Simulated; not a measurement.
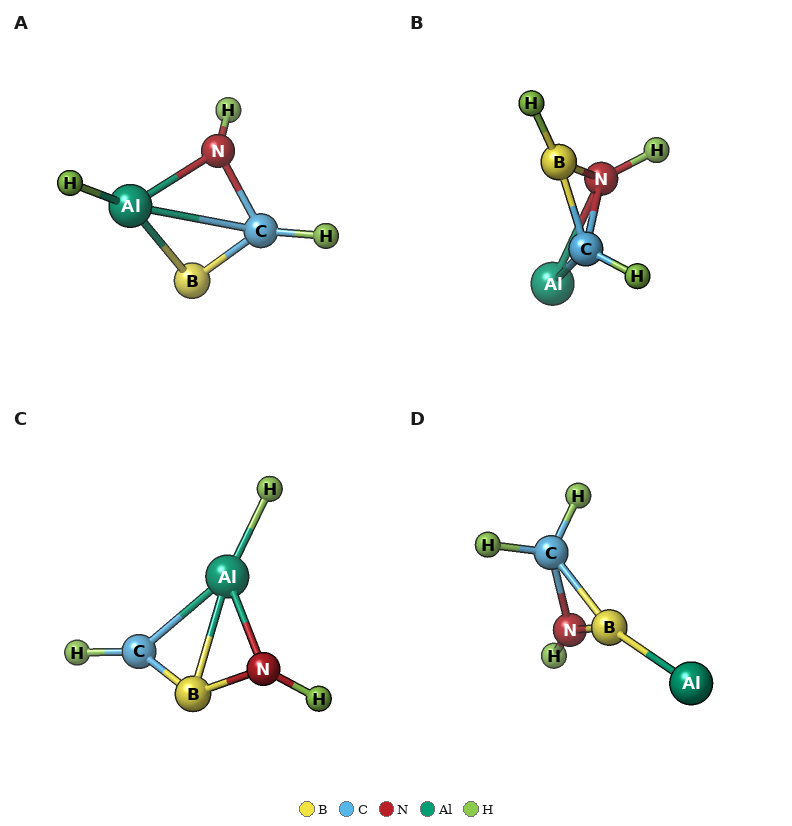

4 stationary structures of one formula. Geometries: PBE0-D4/def2-TZVP. Electronic energies: B3LYP-D4/def2-TZVPP, without zero-point energy. No frequency run is at hand to confirm each as a minimum. Each is one conformer, not always the lowest.

Which is lowest in energy, and by how much?

Answer. C is lowest (C1); B lies 12.3 kcal/mol above it (C1), D lies 27.8 kcal/mol above it (Cs), A lies 50.7 kcal/mol above it (C1).

Timing: 4 timed runs behind this (B3LYP-D4/def2-TZVPP; inputs of 7 atoms) took 2.5 to 2.8 s of wall time each, on 2 threads of Arm Neoverse V2. The hosts were shared with other jobs. The program was a development build.
